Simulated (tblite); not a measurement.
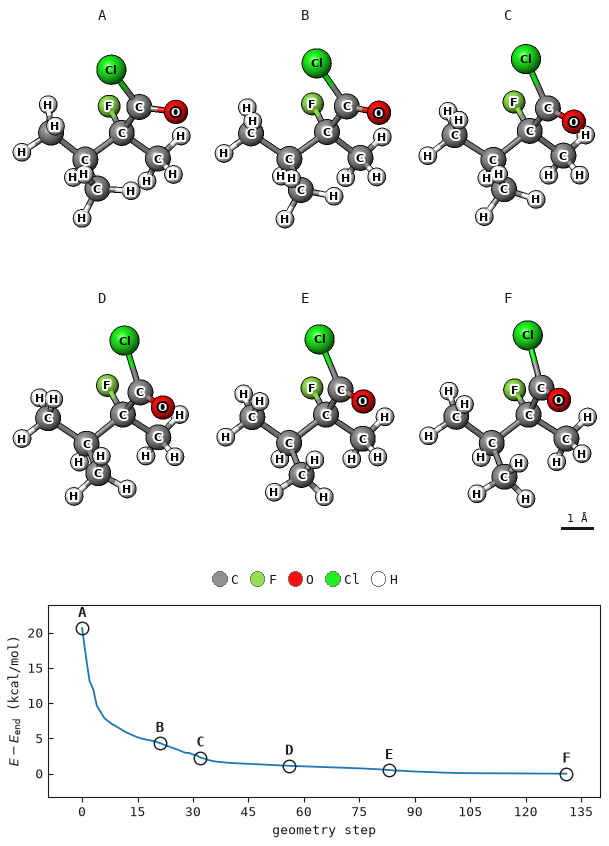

Frames of a relaxation of C₆H₁₀ClFO, marked on the history of the run. Style: ball-and-stick. Shown at a tilt.

Level of theory: GFN2-xTB geometry optimisation, gas phase in tblite 0.8.0. 

Question: What happens along the run?

Answer: The energy falls by 20.7 kcal/mol in 131 geometry steps. An H atom moves most after the best rigid fit: 1.15 Å. By element the largest moves are H 1.15 Å, Cl 1.11 Å, O 1.08 Å, C 0.21 Å, F 0.04 Å. Among the contacts that change: C–H 1.139 → 1.087 Å, C–O 1.236 → 1.189 Å, C–C 1.513 → 1.550 Å, C–C 1.499 → 1.529 Å. Among the angles between lasting bonds that change: C–C–Cl 124.0° → 114.4°, H–C–H 114.4° → 108.2°, C–C–O 119.0° → 124.9°. Groups turn about C–C by about 50°, C–C by about 50°. Cost: 1.6 s on 1 thread of Arm Neoverse N1 (shared host). From step 0 to 21: the Cl atom moves most (0.35 Å), energy −16.3 kcal/mol. From step 21 to 32: the O atom moves most (0.47 Å), energy −2.07 kcal/mol. From step 32 to 56: H atoms move most (0.30 Å), energy −1.17 kcal/mol. From step 56 to 83: an H atom moves most (0.43 Å), energy −0.62 kcal/mol. From step 83 to 131: the Cl atom moves most (0.33 Å), energy −0.50 kcal/mol.

```
step  E − E(0), kcal/mol
   0                0.00
   1               -3.85
   2               -7.49
   3               -8.65
   4              -11.04
   5              -11.89
   6              -12.75
   7              -13.20
   8              -13.60
   9              -13.88
  10              -14.20
  16              -15.67
  23              -16.73
  29              -17.73
  35              -18.83
  42              -19.20
  48              -19.34
  55              -19.53
  61              -19.65
  67              -19.76
  74              -19.89
  80              -20.04
  86              -20.25
  93              -20.42
  99              -20.54
 106              -20.60
 112              -20.62
 118              -20.64
 125              -20.66
 131              -20.67
```
